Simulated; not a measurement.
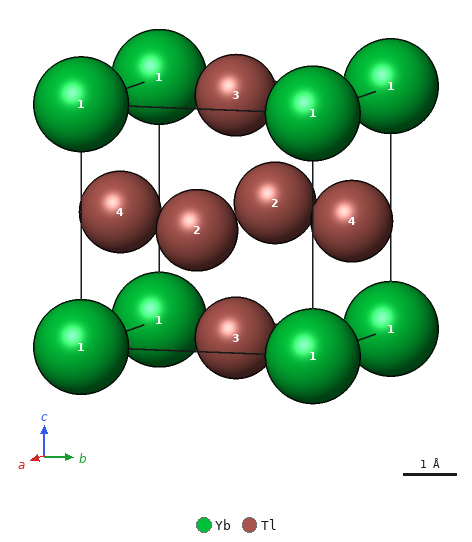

*The input geometry (spheres-only view of the cell of the calculation, seen slightly off an axis; atoms are numbered from 1 in the order of the input). An atom can appear more than once, as a periodic image.*

## Single-point calculation of YbTl₃

System: YbTl₃ (Pm-3m, 4 atoms in the cell).
Method: DFT PBE, scalar-relativistic, plane waves, PAW, no spin polarisation.

The structure was built on a prototype by a generator; it need not be a known phase. Figures and captions count atoms from 1; the log counts them from 0 in places.

## Input file
```yaml
crystal:
  lattice:
    - [4.6283261, 0.0, 0.0]
    - [0.0, 4.6283261, 0.0]
    - [0.0, 0.0, 4.6283261]
  atoms:
    - { symbol: Yb, position: [0.0, 0.0, 0.0] }
    - { symbol: Tl, position: [0.0, 0.5, 0.5] }
    - { symbol: Tl, position: [0.5, 0.5, 0.0] }
    - { symbol: Tl, position: [0.5, 0.0, 0.5] }
basis:
  ecutwfc: 420
kpoints:
  mp_grid: { grid: [4, 4, 4] }
hamiltonian:
  xc: pbe
scf:
  occupations: { method: gaussian, width: 0.1 }
output:
  forces: true
  stress: true
  eigenvalues: true
```

Hardware: 8 threads of Arm Neoverse V2, 24 GiB of memory available, shared host.

Run as:
```bash
dft run input.yaml --threads 8 --pin off --max-ram 14336MiB --backend cpu --events-out ev --progress --plain --runs-dir out
```

## Output
```
Engine: dft, aarch64-unknown-linux-gnu
Pseudopotentials: kind: paw
Pseudopotential: Yb, paw, valence charge 24, recommended cutoff 420 eV (normal), Yb.paw
Pseudopotential: Tl, paw, valence charge 13, recommended cutoff 420 eV (normal), Tl.paw
Functional definition: PBE
  parameter kappa = 0.804
  parameter beta = 0.06672455060314922
  exchange = pbe_x(kappa = kappa, mu = beta*pi^2/3)
  correlation = pbe_c(beta = beta)
Crystal: 4 atoms, lattice volume = 99.145 Å³
Basis set: ecut = 420 eV, 1935 PW (Γ), exchange–correlation on 64×64×64 points (8 copies of the dense FFT grid, shifted against one another)
Bands: 38, of which v1, the nominal top of the filled ones, is band 32 counted from 1 (31 counted from 0)
Symmetry: 48 space group operations
Space group: Pm-3m (ITA 221), of the structure as read, at distance tolerance 4.6e-5 Å
k-points: 10 of 64
Non-local potential: Yb, projectors of the file, l = 0: 3, l = 1: 2, l = 2: 2, l = 3: 3
Non-local potential: Tl, projectors of the file, l = 0: 2, l = 1: 2, l = 2: 2, l = 3: 1
PAW form: soft (Blöchl's): semilocal exchange-correlation on the pseudo side does not see the compensation charge
PAW one-centre angular grid: Yb, 590 points (default); XC on 64 Gauss nodes
PAW one-centre angular grid: Tl, 590 points (default); XC on 64 Gauss nodes
Initial density: superposition of atomic densities (neutral atoms: chi_scale 0, normalization atom), corrected by the library's trained network
Initial wavefunctions: pseudopotential atomic-orbital guess
Functional: x = pbe(κ = 0.804, μ = 0.2195149727645171), c = pbe(β = 0.06672455060314922)
SCF iter   1: F=—  HF=-48128.112673 eV  |F-HF|=—  |Δ(HF+E_count)|=         —  Δρ=1.04e-2  dr2=1.21e-1  ethr=1.77e-3  ⟨swp⟩=7.0  Hψ=1531  notcnv=0
preconditioner: auto → Kerker (q_TF=auto, 2.530 Å⁻¹)  [metal: Δε(μ)=0.103 eV  Ē_g=11.911 eV  σ=0.100 eV  W_gap=0.45  n_scr=26 (ndim 8)  ℏωp=29.1 eV  f_vac=0.000  D(μ)=6.32/eV (n_scr^D=80)]
SCF iter   2: F=—  HF=-48128.105212 eV  |F-HF|=—  |Δ(HF+E_count)|=   7.46e-3  Δρ=3.99e-3  dr2=2.57e-2  ethr=1.92e-4  ⟨swp⟩=1.8  Hψ=556  notcnv=0
SCF iter   3: F=—  HF=-48128.101581 eV  |F-HF|=—  |Δ(HF+E_count)|=   3.63e-3  Δρ=1.08e-3  dr2=4.07e-3  ethr=4.08e-5  ⟨swp⟩=1.7  Hψ=440  notcnv=0  defer=1
SCF iter   4: F=—  HF=-48128.100974 eV  |F-HF|=—  |Δ(HF+E_count)|=   6.07e-4  Δρ=4.32e-4  dr2=4.92e-4  ethr=6.46e-6  ⟨swp⟩=2.0  Hψ=549  notcnv=0  defer=1
SCF iter   5: F=—  HF=-48128.100841 eV  |F-HF|=—  |Δ(HF+E_count)|=   1.34e-4  Δρ=1.26e-4  dr2=2.89e-5  ethr=7.81e-7  ⟨swp⟩=2.4  Hψ=617  notcnv=0  defer=1
SCF iter   6: F=—  HF=-48128.100839 eV  |F-HF|=—  |Δ(HF+E_count)|=   2.12e-6  Δρ=7.47e-5  dr2=4.80e-6  ethr=4.59e-8  ⟨swp⟩=2.1  Hψ=683  notcnv=0  defer=1
SCF iter   7: F=—  HF=-48128.100838 eV  |F-HF|=—  |Δ(HF+E_count)|=   2.84e-7  Δρ=2.63e-5  dr2=5.71e-7  ethr=7.62e-9  ⟨swp⟩=2.0  Hψ=685  notcnv=0  defer=1
SCF iter   8: F=-48128.100838 eV  HF=-48128.100838 eV  |F-HF|=4.03e-9  |Δ(HF+E_count)|=   3.99e-8  Δρ=3.98e-6  dr2=2.39e-8  ethr=1.59e-10  ⟨swp⟩=10.2  Hψ=2063  notcnv=0
SCF 1 converged in 8 iterations: F = -48128.100838 eV  dr2 = 2.39e-8
  greatest PAW one-centre occupation: 0.996 electrons in one spin orbital (limit 2), on the Yb atom at site 0 (counted from 0), in its partial waves of l = 0
SCF converged after 8 iterations
Free energy (F): -48128.100838 eV
Harris-Foulkes:  -48128.100838 eV  (|F-HF|=4.03e-9)
Internal energy: -48128.067780 eV  (E = F + TS)
E sigma→0 (E₀):  -48128.084309 eV
Entropy (-TS):   -0.033059 eV (-8.265 meV/atom)
Fermi energy:    13.245350 eV
--- Per-component energies (eV) ---
  E_band       = 200.076568
  E_kinetic    = 1366.781014
  E_local      = -8453.399243  (includes V_loc(G=0)·N_el)
  E_nonlocal   = 1495.662970
  E_hartree    = 3564.610575
  E_xc         = -859.024213
  E_vxc        = -635.324076  (∫ρ·V_xc dr)
  E_paw        = -37847.455261  (= ΣΔE_a)
  E_vpaw       = -702.861634  (= ΣTr[D̂ρ^β])
  E_aug_tail   = 0.000103  (compensation charges beyond the density's cutoff)
  E_ewald      = -7395.243724
  E_smearing   = -0.033059  (= −TS)
  E_closure    = 0.000000  (closes the sum)
  Σ components = -48128.100838   (vs F -48128.100838, Δ=0.00e0)
--- Forces (eV/Å), atoms counted from 1 ---
  atom   1  Yb    -0.00000000     0.00000000    -0.00000000
  atom   2  Tl     0.00000000    -0.00000000    -0.00000000
  atom   3  Tl     0.00000000    -0.00000000     0.00000000
  atom   4  Tl     0.00000000    -0.00000000     0.00000000
  max |Σ_I F_I| component: 5.30e-29 eV/Å
--- Stress (GPa, compression-positive) ---
        6.508924       0.000000       0.000000
        0.000000       6.508924       0.000000
        0.000000       0.000000       6.508924
  P = ⅓ Tr σ = 6.5089 GPa (65.089 kbar)
--- Band table (eV; the first three rows and the last of 10) ---
  k-point 0: bands = ["-38.1499", "-10.5251", "-10.5251", "-10.5251", "1.2658", "1.3148", "1.3148", "1.3148", "1.5575", "1.5575", "1.9381", "1.9381", "1.9381", "2.1719", "2.1719", "2.3953", "2.4959", "2.4959", "2.4959", "3.1375", "9.7819", "9.7819", "11.9683", "11.9683", "11.9683", "12.8979", "12.8979", "12.8979", "12.9374", "13.0668", "13.0668", "13.0668", "16.6533", "17.1825", "17.1825", "17.1825", "17.4921", "17.4921"]
  k-point 1: bands = ["-38.1498", "-10.5401", "-10.5261", "-10.5261", "1.3501", "1.3881", "1.4527", "1.4527", "1.6022", "1.6765", "1.9009", "1.9496", "1.9496", "2.0744", "2.1729", "2.3016", "2.3016", "2.3082", "2.4960", "3.6545", "7.7155", "9.9907", "12.2600", "12.2600", "12.8858", "12.9057", "12.9057", "12.9176", "12.9394", "13.0466", "13.0466", "13.6302", "14.7245", "15.9189", "15.9189", "17.1436", "17.3684", "18.5804"]
  k-point 2: bands = ["-38.1496", "-10.5550", "-10.5270", "-10.5270", "1.3909", "1.5581", "1.6716", "1.7445", "1.7445", "1.8582", "1.8599", "1.8762", "1.8762", "1.8981", "2.0404", "2.0404", "2.1249", "2.2060", "2.4961", "4.8647", "5.6650", "10.2842", "12.6045", "12.6045", "12.9031", "12.9031", "12.9401", "12.9414", "12.9679", "12.9679", "13.0507", "13.3278", "14.7226", "15.5462", "15.5462", "16.7472", "17.1052", "17.7793"]
  k-point 9: bands = ["-38.1493", "-10.5420", "-10.5420", "-10.5420", "1.4462", "1.4498", "1.4498", "1.4498", "1.6748", "1.6748", "1.6748", "2.0000", "2.0000", "2.0000", "2.0442", "2.0442", "2.4112", "2.4112", "2.4112", "7.7355", "7.7355", "7.7355", "9.9280", "11.1916", "11.1916", "11.1916", "12.9399", "12.9399", "12.9399", "12.9567", "12.9567", "12.9567", "12.9796", "15.5018", "18.0193", "18.0193", "19.0204", "19.0204"]
```

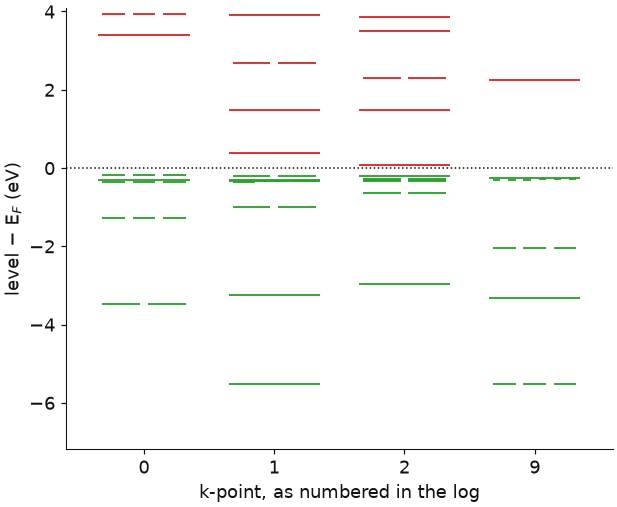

*Kohn–Sham levels near the Fermi level (dotted) at the few k-points that the log prints; levels within 0.02 eV of each other stand side by side.*

The system is metallic on the full mesh.

## Key numbers

```tsv
quantity	value
outcome	converged
space group (tolerance 0.01 Å)	Pm-3m (221)
electrons treated	63
free energy	−48128.1008 eV
Fermi energy	13.245 eV
gap on the k-point mesh	none (metallic)
pressure	6.51 GPa
largest force (length of the vector)	under 0.001 eV/Å
peak memory	0.46 GiB
```

## Remarks

Spin–orbit coupling is left out, which matters for Tl. The cell is under a pressure of 6.5 GPa at this level, so it is not at its equilibrium volume.

Run time: the PBE single point behind this (4 atoms in its input) took 0.5 s of wall time on 8 threads of Arm Neoverse V2. The machine was shared with other jobs. The program was a development build.
